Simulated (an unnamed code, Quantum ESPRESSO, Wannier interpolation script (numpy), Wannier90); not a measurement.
# free-standing triangular Cr monolayer, spacing 2.56 A: intrinsic Hall effects

Wanted: a Wannier model of free-standing triangular Cr monolayer, spacing 2.56 A with spin–orbit coupling, checked against the run, and its Hall response.

Method: PBE, plane waves, spinors with spin–orbit coupling; Wannier interpolation on the unnamed code's states.

### 1. Set-up

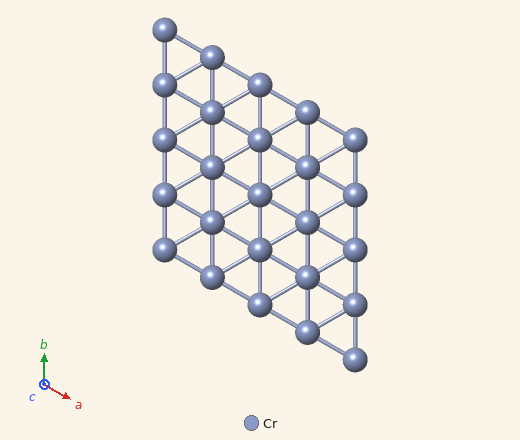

Start, viewed from above; chromium light blue. 4×4×1 cells are drawn. Some periodic images of atoms are drawn too.

The cell holds 1 atom: 1 Cr. Its edges and angles: a = 2.560 Å, b = 2.560 Å, c = 14.000 Å, α = 90.0°, β = 90.0°, γ = 120.0°. model lattice. Vacuum lies along c.

 

### 2. Self-consistent run

Without spin–orbit coupling the anomalous Hall conductivity of a collinear magnet vanishes, so the run uses two-component states. It also sets the energy scale for the windows of the Wannier step. With the coupling on, the direction of the moments lowers the symmetry and decides which components may be finite. A path through the zone is solved too, as a test for the model.

Starting order: parallel moments, majority spin along (0.00, 0.00, 1.00).

Input file input.yaml:

```yaml
crystal:
  lattice:
    - [2.56, 0.0, 0.0]
    - [-1.28, 2.217025, 0.0]
    - [0.0, 0.0, 14.0]
  atoms:
    - { symbol: Cr, position: [0.0, 0.0, 0.5], spin: 2.5, spin_axis: [0.0, 0.0, 1.0] }
kpoints:
  mp_grid: { grid: [9, 9, 1] }
  band_path:
    path:
      - [0.0, 0.0, 0.0]
      - [0.5000000028, -3.8e-09, 0.0]
      - [0.3333333352, 0.3333333276, 0.0]
      - [0.0, 0.0, 0.0]
    npoints: 15
scf:
  occupations: { method: fermi_dirac, width: 0.05 }
  n_extra_bands: 14
  max_iter: 120
hamiltonian:
  xc: pbe
  pseudopotentials: { kind: nc_fr }
magnetization:
  noncollinear: true
  spin_orbit: true
basis:
  ecutwfc: 1020.0
output:
  write_bands: true
  eigenvalues: true
checkpoint:
  write: ck
```

Run with:

```console
$ dft run input.yaml --threads 2 --pin off --max-ram 6144MiB --backend cpu --events-out ev --progress --plain --runs-dir out
```

Numbers of over 12 decimals in the logs are rounded to 6 here.

What it wrote:

```text
Warning: basis.ecutwfc = 1020 eV is below the records' recommended 1278.935154 eV, and the density's cutoff is lower with it unless basis.ecutrho_ratio is high enough to keep the records' density cutoff: compare with a run at a higher cutoff
scf.n_extra_bands = 14 over 14 filled bands (N_el = 14.0): the run solves 28 bands
Engine: dft, aarch64-unknown-linux-gnu
Pseudopotentials: kind: nc_fr
Pseudopotential: Cr, nc_fr, valence charge 14, recommended cutoff 1278.935154 eV (normal), Cr.nc_fr.paw (PseudoDojo's, or run here from an input of PseudoDojo's: the run reads no file of this project's for it)
Functional definition: PBE
  parameter kappa = 0.804
  parameter beta = 0.066725
  exchange = pbe_x(kappa = kappa, mu = beta*pi^2/3)
  correlation = pbe_c(beta = beta)
Crystal: 1 atoms, lattice volume = 79.458 Å³
Basis set: ecut = 1020 eV, 5929 PW (Γ)
Bands: 28, of which v1, the nominal top of the filled ones, is band 14 counted from 1 (13 counted from 0)
Symmetry: 12 space group operations + 12 with time reversal
Magnetic group: BNS 191.240 (UNI 1470), of the structure as read, at distance tolerance 4.3e-5 Å
k-points: 12 of 81 (time reversal used)
Projection manifold: j_resolved (fully-relativistic pseudo-atomic orbitals)
Non-local potential: Cr, projectors of the file, l = 0: 2, l = 1: 4, l = 2: 4
Initial density: superposition of atomic densities (neutral atoms: chi_scale 0, normalization atom)
Starting moments: Σ|m| = 2.5 μB on 1 of 1 site
Initial wavefunctions: pseudopotential atomic-orbital guess
Functional: x = pbe(κ = 0.804, μ = 0.219515), c = pbe(β = 0.066725)
SCF iter   1: F=—  HF=-2419.557286 eV  |F-HF|=—  |Δ(HF+E_count)|=         —  Δρ=9.88e-2  dr2=4.01e0  dr2_m=1.78e0  ethr=3.10e-3  |M|=1.54e0 ∫|m|=1.54e0 μB  |m|>n=1.3e-1 m-floor=1.3e-1 τ_xc=0.0e0 mc-row=1.3e-1  β_m=0.30  ⟨swp⟩=9.5  Hψ=2384  notcnv=0  defer=14
preconditioner: auto → none  [metal: Δε(μ)=0.114 eV  Ē_g=6.963 eV  σ=0.050 eV  W_gap=0.45  n_scr=8 (ndim 8)  ℏωp=10.2 eV  f_vac=0.660  D(μ)=3.00/eV (n_scr^D=10)  sad-step TF]
SCF iter   2: F=—  HF=-2418.967436 eV  |F-HF|=—  |Δ(HF+E_count)|=   5.90e-1  Δρ=5.02e-2  dr2=5.26e-1  dr2_m=4.59e-1  ethr=3.10e-3  |M|=1.95e0 ∫|m|=1.95e0 μB  |m|>n=6.2e-2 m-floor=6.4e-2 τ_xc=2.6e-3 mc-row=6.4e-2 uncertified=242  β_m=0.30  ⟨swp⟩=3.4  Hψ=848  notcnv=0  defer=72
SCF iter   3: F=—  HF=-2418.913565 eV  |F-HF|=—  |Δ(HF+E_count)|=   5.39e-2  Δρ=3.85e-2  dr2=1.28e-1  dr2_m=2.70e-1  ethr=3.10e-3  |M|=2.07e0 ∫|m|=2.07e0 μB  |m|>n=5.8e-2 m-floor=6.4e-2 τ_xc=5.6e-3 mc-row=6.4e-2 uncertified=1142  β_m=0.30  ⟨swp⟩=2.1  Hψ=379  notcnv=0  defer=72
SCF iter   4: F=—  HF=-2418.947440 eV  |F-HF|=—  |Δ(HF+E_count)|=   3.39e-2  Δρ=3.01e-2  dr2=3.29e-2  dr2_m=1.65e-1  ethr=9.15e-4  |M|=2.19e0 ∫|m|=2.19e0 μB  |m|>n=4.8e-2 m-floor=5.6e-2 τ_xc=7.5e-3 mc-row=5.6e-2 uncertified=4098  β_m=1.00  ⟨swp⟩=2.5  Hψ=581  notcnv=0  defer=67
SCF iter   5: F=—  HF=-2419.035509 eV  |F-HF|=—  |Δ(HF+E_count)|=   8.81e-2  Δρ=8.71e-3  dr2=1.05e-2  dr2_m=1.39e-2  ethr=2.35e-4  |M|=2.19e0 ∫|m|=2.19e0 μB  |m|>n=1.8e-3 m-floor=1.9e-3 τ_xc=9.4e-3 mc-row=1.9e-3 uncertified=30516  β_m=0.30  ⟨swp⟩=3.0  Hψ=603  notcnv=0  defer=68
SCF iter   6: F=—  HF=-2419.036928 eV  |F-HF|=—  |Δ(HF+E_count)|=   1.42e-3  Δρ=6.25e-3  dr2=2.12e-3  dr2_m=7.11e-3  ethr=7.47e-5  |M|=2.20e0 ∫|m|=2.20e0 μB  |m|>n=7.3e-2 m-floor=1.3e-1 τ_xc=1.0e-2 mc-row=1.3e-1 uncertified=21172  β_m=1.00  ⟨swp⟩=2.8  Hψ=645  notcnv=0  defer=70
SCF iter   7: F=—  HF=-2419.040736 eV  |F-HF|=—  |Δ(HF+E_count)|=   3.81e-3  Δρ=2.11e-3  dr2=6.36e-4  dr2_m=8.11e-4  ethr=1.52e-5  |M|=2.18e0 ∫|m|=2.18e0 μB  |m|>n=1.8e-3 m-floor=1.9e-3 τ_xc=1.0e-2 mc-row=1.9e-3 uncertified=30292  β_m=0.30  ⟨swp⟩=2.1  Hψ=540  notcnv=0  defer=70
SCF iter   8: F=—  HF=-2419.040705 eV  |F-HF|=—  |Δ(HF+E_count)|=   3.11e-5  Δρ=1.88e-3  dr2=3.03e-5  dr2_m=6.48e-4  ethr=4.54e-6  |M|=2.18e0 ∫|m|=2.18e0 μB  |m|>n=6.7e-2 m-floor=1.1e-1 τ_xc=1.0e-2 mc-row=1.1e-1 uncertified=20434  β_m=0.30  ⟨swp⟩=2.2  Hψ=341  notcnv=0  defer=70
Mixer restart at iter 8: flushing history
spin-set hold released at iteration 8 (site moments contracting): the magnetisation degrees of freedom join the quasi-Newton model from the next iteration; the mixer history was flushed
SCF iter   9: F=—  HF=-2419.040852 eV  |F-HF|=—  |Δ(HF+E_count)|=   1.47e-4  Δρ=1.71e-3  dr2=9.66e-6  dr2_m=5.37e-4  ethr=2.16e-7  |M|=2.17e0 ∫|m|=2.17e0 μB  |m|>n=1.3e-1 m-floor=1.4e-1 τ_xc=1.1e-2 mc-row=1.4e-1 uncertified=16122  β_m=0.51  ⟨swp⟩=2.5  Hψ=414  notcnv=0  defer=70
SCF iter  10: F=—  HF=-2419.041204 eV  |F-HF|=—  |Δ(HF+E_count)|=   3.51e-4  Δρ=1.05e-3  dr2=2.62e-4  dr2_m=2.00e-4  ethr=6.90e-8  |M|=2.15e0 ∫|m|=2.15e0 μB  |m|>n=3.4e-2 m-floor=3.5e-2 τ_xc=1.1e-2 mc-row=3.5e-2 uncertified=14340  β_m=0.55  ⟨swp⟩=3.8  Hψ=581  notcnv=0  defer=70
SCF iter  11: F=—  HF=-2419.041366 eV  |F-HF|=—  |Δ(HF+E_count)|=   1.62e-4  Δρ=7.70e-4  dr2=5.34e-5  dr2_m=1.08e-4  ethr=6.90e-8  |M|=2.13e0 ∫|m|=2.13e0 μB  |m|>n=1.1e-1 m-floor=1.1e-1 τ_xc=1.1e-2 mc-row=1.1e-1 uncertified=14724  β_m=0.71  ⟨swp⟩=3.4  Hψ=538  notcnv=0  defer=70
SCF iter  12: F=—  HF=-2419.041501 eV  |F-HF|=—  |Δ(HF+E_count)|=   1.35e-4  Δρ=3.59e-4  dr2=4.15e-6  dr2_m=2.35e-5  ethr=6.90e-8  |M|=2.11e0 ∫|m|=2.11e0 μB  |m|>n=3.3e-2 m-floor=3.4e-2 τ_xc=1.2e-2 mc-row=3.4e-2 uncertified=13176  β_m=0.86  ⟨swp⟩=3.0  Hψ=477  notcnv=0  defer=70
SCF iter  13: F=—  HF=-2419.041559 eV  |F-HF|=—  |Δ(HF+E_count)|=   5.75e-5  Δρ=5.90e-5  dr2=1.44e-6  dr2_m=6.53e-7  ethr=2.96e-8  |M|=2.08e0 ∫|m|=2.08e0 μB  |m|>n=3.9e-3 m-floor=3.9e-3 τ_xc=1.2e-2 mc-row=3.9e-3 uncertified=4926  β_m=0.93  ⟨swp⟩=3.0  Hψ=513  notcnv=0  defer=70
SCF iter  14: F=—  HF=-2419.041561 eV  |F-HF|=—  |Δ(HF+E_count)|=   2.31e-6  Δρ=3.49e-5  dr2=2.05e-7  dr2_m=2.24e-7  ethr=1.03e-8  |M|=2.08e0 ∫|m|=2.08e0 μB  |m|>n=3.3e-3 m-floor=3.5e-3 τ_xc=1.2e-2 mc-row=3.5e-3 uncertified=2274  β_m=0.89  ⟨swp⟩=3.2  Hψ=490  notcnv=0  defer=70
SCF iter  15: F=-2419.041562 eV  HF=-2419.041562 eV  |F-HF|=7.19e-9  |Δ(HF+E_count)|=   6.73e-7  Δρ=5.27e-6  dr2=2.92e-9  dr2_m=5.80e-9  ethr=7.14e-10  |M|=2.08e0 ∫|m|=2.08e0 μB  |m|>n=3.2e-3 m-floor=3.3e-3 τ_xc=1.2e-2 mc-row=3.3e-3 uncertified=2280  ⟨swp⟩=12.4  Hψ=2037  notcnv=0
SCF 1 converged in 15 iterations: F = -2419.041562 eV  dr2 = 2.92e-9
NSCF: frozen V_eff on 46 k-points
SCF converged after 15 iterations
Magnetization: |M| = 2.0801 μB,  M = (-0.0000, +0.0000, +2.0801) μB
Absolute magnetization: 2.0803 μB (∫|m|)
  site 0: m = (-0.0000, -0.0000, +1.6648) μB, |m| = 1.6648 μB  (R = 1.06 Å)
Free energy (F): -2419.041562 eV
Harris-Foulkes:  -2419.041562 eV  (|F-HF|=7.19e-9)
Internal energy: -2419.024664 eV  (E = F + TS)
E sigma→0 (E₀):  -2419.033113 eV
Entropy (-TS):   -0.016898 eV (-16.898 meV/atom)
Fermi energy:    -1.208453 eV
--- Per-component energies (eV) ---
  E_band       = -422.357594
  E_kinetic    = 1051.467833
  E_local      = -7583.932910  (includes V_loc(G=0)·N_el)
  E_nonlocal   = -176.977191
  E_hartree    = 3324.895638
  E_xc         = -357.107894
  E_vxc        = -362.704879  (∫ρ·V_xc dr)
  E_ewald      = 1322.629859
  E_smearing   = -0.016898  (= −TS)
  E_closure    = -0.000000  (closes the sum)
  Σ components = -2419.041562   (vs F -2419.041562, Δ=0.00e0)
--- Band table (eV; the first three rows and the last of 12) ---
  k-point 0: bands = [... 10 lower, -3.0703, -1.9483, -1.8768, -1.1042, -0.7251, -0.3761, -0.3037, -0.2127, ... 10 higher]
  k-point 1: bands = [... 10 lower, -2.9017, -2.1276, -1.6430, -1.5500, -0.6158, -0.5243, -0.4801, -0.0904, ... 10 higher]
  k-point 2: bands = [... 10 lower, -2.5184, -2.3638, -2.2209, -1.1188, -1.0359, -0.9232, -0.2377, 0.0971, ... 10 higher]
  k-point 11: bands = [... 10 lower, -2.1221, -2.0920, -1.4185, -1.2485, -1.2375, -0.9275, -0.9037, 1.5300, ... 10 higher]
```

Run time: 33 s. Hardware: 2 threads of Arm Neoverse V2, shared host; peak memory 0.67 GiB.

Read from the output:

- Fermi energy: -1.208 eV
- magnetization: 2.080 μB

Spin moment about the atom, smooth weight 0.5 Å wide by atom:

```tsv
atom	x (μB)	y (μB)	z (μB)	size
Cr1	0.00	0.00	1.65	1.65
```

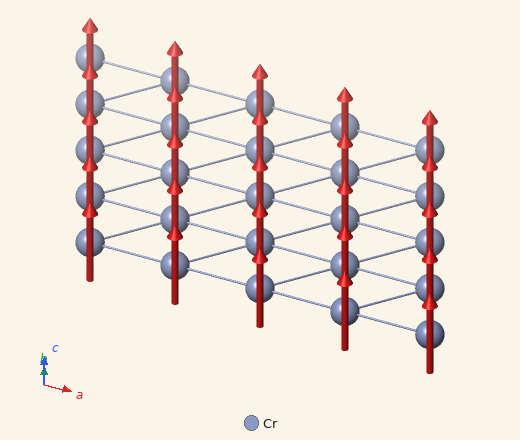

Spin moment about the atom, smooth weight 0.5 Å wide as arrows, the longest 1.65 μB. 4×4×1 cells are drawn. Some periodic images of atoms are drawn too.

The run ends ferromagnetic, in the typed pattern.

The cutoff lies under the one recommended for these potentials, to save time; total energies need not be converged at it.

### 3. Overlaps and projections

Hall sums need up to millions of k-points, far too many to solve directly. Wannier functions carry the Hamiltonian from a coarse mesh to any point. States in the frozen window are kept exactly on the mesh, and the wide outer window gives the s and p orbitals states to project on.

Trial orbitals: Cr 4s, Cr 4p and Cr 3d (18 spinor functions). The windows are counted from the Fermi energy of the run before: outer to 38.0 eV above it, frozen to 3.0 eV.

input.yaml, the sections that differ from step 2:

```yaml
kpoints:
  mp_grid: { grid: [9, 9, 1] }
checkpoint:
  read: ck
  post_process_only: true
output:
  wannier:
    kmesh: [6, 6, 1]
    projections:
      - { species: Cr, l: s, shell: 4 }
      - { species: Cr, l: p, shell: 4 }
      - { species: Cr, l: d, shell: 3 }
    seedname: w
    disentanglement:
      window: [-6.62, 36.79]
      frozen_window: [-6.62, 1.79]
      conv_tol: 1.0e-07
      mix: 1.0
    minimise: true
    conv_tol: 1.0e-05
    max_iter: 1500
    write_tb: true
    ahc: { kmesh: [24, 24, 1], sigma_tolerance_s_per_cm: 50.0 }
# crystal, scf, hamiltonian, magnetization, basis: as in step 2
```

What it wrote:

```text
[...]
Cr: the file doesn't list 4p, so it is added from the neutral free atom
[...]
Crystal: 1 atoms, lattice volume = 79.458 Å³
Basis set: ecut = 1020 eV, 5929 PW (Γ)
Bands: 28, of which v1, the nominal top of the filled ones, is band 14 counted from 1 (13 counted from 0)
Symmetry: 12 space group operations + 12 with time reversal
[...]
k-points: 12 of 81 (time reversal used)
Projection manifold: j_resolved (fully-relativistic pseudo-atomic orbitals)
[...]
Stability of the state it starts from, as read at its close in the noncollinear treatment: not read negative (Ritz values of 1 − χ₀K, real part plus size of imaginary part, from 0.20 to 0.27, by its mixing steps under the symmetry group of the SCF that read it)
Starting moments: Σ|m| = 2.5 μB on 1 of 1 site; this step starts from the density that it was given
[...]
NSCF: frozen V_eff on 12 k-points
SCF 1: post-processed at a frozen density
[...]
the Wannier pass solved 10 of the 36 points of its mesh, and has the states at the others by symmetry: states obtained by the crystal's operations at points that were solved too leave a residual of 3.60e-13 eV (read by the count's bands and the next), within 1.11e-5 eV
[...]
post-processed at a frozen density (a non-self-consistent diagonalisation pass)
Frozen density: held to its close (this run's Kohn–Sham map moves it by 0.999 times the closing residual that it is held to, a close tighter than 2.5e-8 e/Å³ being held as that figure; up to 4 times is held)
Magnetization: |M| = 2.0801 μB,  M = (-0.0000, -0.0000, +2.0801) μB
Absolute magnetization: 2.0803 μB (∫|m|)
  site 0: m = (-0.0000, +0.0000, +1.6648) μB, |m| = 1.6648 μB  (R = 1.06 Å)
Free energy (F): -2419.041562 eV
[...]
Internal energy: -2419.024664 eV  (E = F + TS)
E sigma→0 (E₀):  -2419.033113 eV
Entropy (-TS):   -0.016898 eV (-16.898 meV/atom)
Fermi energy:    -1.208453 eV
[...]
--- Band table (eV; the first three rows and the last of 12) ---
  k-point 0: bands = [... 10 lower, -3.0703, -1.9483, -1.8768, -1.1042, -0.7251, -0.3761, -0.3037, -0.2127, ... 10 higher]
  k-point 1: bands = [... 10 lower, -2.9017, -2.1276, -1.6430, -1.5500, -0.6158, -0.5243, -0.4801, -0.0904, ... 10 higher]
  k-point 2: bands = [... 10 lower, -2.5184, -2.3638, -2.2209, -1.1188, -1.0359, -0.9232, -0.2377, 0.0971, ... 10 higher]
  k-point 11: bands = [... 10 lower, -2.1221, -2.0920, -1.4185, -1.2485, -1.2375, -0.9275, -0.9037, 1.5300, ... 10 higher]
Wannier search: line search 1 of at most 1500: gauge-dependent spread (as the search counts it) 9.6492291 Å², largest recent change 3.1e0 Å² and fall left 1.1e-1 Å² against conv_tol 1.0e-5 Å², 0 stops escaped
[...]
```

Elapsed: 2.2 min, on 2 threads; peak memory 1.2 GiB; 4.4 min of CPU time.

Numbers from this step:

| Property | Result |
| --- | --- |
| gauge-invariant spread | 14.26 Å² |
| total spread | 18.61 Å² |
| line searches of the spread | 105 |
| subspace iterations | 62 |
| mean miss of frozen states between mesh points | 0.01750 eV |

w.ahc.toml

```text
mesh = [24, 24, 1]
sigma_tolerance_s_per_cm = 50.0
# the errors of sigma are of its sum over the zone: they say nothing of the Wannier model that is summed
dis_n_iter = 62
dis_converged = true
minimise_n_iter = 105
minimise_converged = true
minimise_end = "settled"
b_vectors_match_mmn = true
fermi_source = "both-meshes"

[[fermi]]
fermi_ev = -1.2136
sigma_source = "wannier-interpolation"
sigma_s_per_cm = [0.0050, 0.0018, 73.4679]

[fermi.scan]
fermi_ev = -1.2136
bz_sum = "stratified"
sigma_s_per_cm = [0.0050, 0.0018, 73.4679]
sigma_error_s_per_cm = [0.0084, 0.0071, 6.5713]
stratified_sigma_s_per_cm = [0.0050, 0.0018, 73.4679]
stratified_standard_error_s_per_cm = [0.0084, 0.0071, 6.5713]
near_crossing_error_s_per_cm = 14.9317
filled_states_min_max = [5, 7]
cells_refined = 0

[fermi.scan.terms_ang2]
omega_bar = [-0.0000, -0.0000, 0.0011]
d_a = [-0.0000, -0.0000, -0.0008]
d_d = [0.0000, 0.0000, -0.2401]
```

(Continued in part 2 of 2.)

[Logs and program files are shortened in this print: banners, set-up blocks, solver, clock and traceback lines can be left out without a mark of their own.]

[Logs are printed without paths, hosts, clocks, repeated set-up lines and the standing remarks that a program may print on its own settings, such as how far it seeks lower states.]

[Hosts, paths, dates, database ids (printed as entryN), source tags and the programs' standing remarks are cut or masked in the printed files.]

[Where a cell is said to come from a database of computed structures, the database is the Materials Project.]

[Lattice constants of own cells that a recipe calls measured were typed without a cited source.]

[This study's Quantum ESPRESSO runs used version 7.5.]
